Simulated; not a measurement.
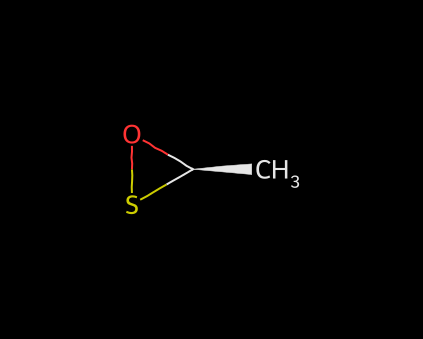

Computed geometry: PBE0-D4/def2-TZVP optimisation. No frequency run is at hand to confirm it as a minimum. Method: RKS PBE0-D4/def2-TZVP.

Q: Give the dipole moment at this level.

A: 2.25 D.

Q: Estimate the dispersion correction.

A: −11.6 kJ/mol.

Time and hardware: the PBE0-D4/def2-TZVP relaxation behind this (8 atoms in its input) took 18 s of wall time on 2 threads of Arm Neoverse V2. The host was shared with other jobs. The program was a development build.
